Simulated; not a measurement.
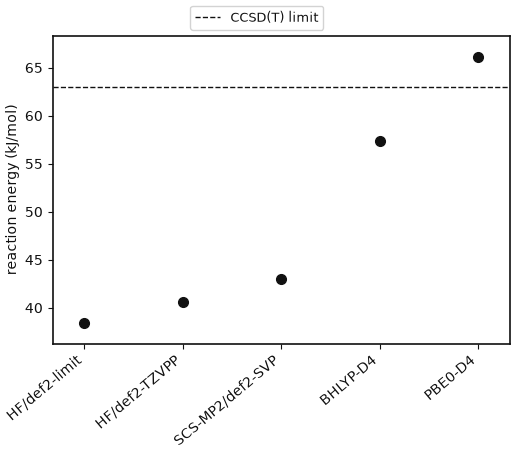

Electronic reaction energy of InSiSbNH₇ ([NH2][Sb]([SiH3])[InH2]) + C₂H₆O (CCO) → C₂H₇InO (CC[O][InH2]) + SiSbNH₆ ([NH2][SbH][SiH3]) (SMILES in brackets) at several levels (functionals in def2-TZVPP unless a basis is named), isolated molecules at PBE0-D4 triple-zeta geometries, minima by their frequencies, no zero-point or thermal terms. The line is frozen-core CCSD(T) at the basis limit (MP2 extrapolated from triple and quadruple zeta, plus CCSD(T) less MP2 in a smaller set). The distance of SCS-MP2/def2-SVP to the limit includes basis error. Core potentials past Kr. The limit lies 9.2 kJ/mol from CCSD(T)/def2-TZVPP, so the line itself is uncertain by a part of that.

**Which level comes closest to the line (CCSD(T) limit), and which misses most?**

Closest PBE0-D4 (66.1 kJ/mol), against 63.0 kJ/mol; farthest HF/def2-limit (38.4 kJ/mol).

**What range do the values span, the line included?**

From 38.4 kJ/mol (HF/def2-limit) to 66.1 kJ/mol (PBE0-D4).

Caveats: outer-core shells are correlated without core-valence functions, which makes the correlated values less sure; spin-orbit coupling is left out, and with In and Sb it can shift these values; one conformer of each flexible molecule.
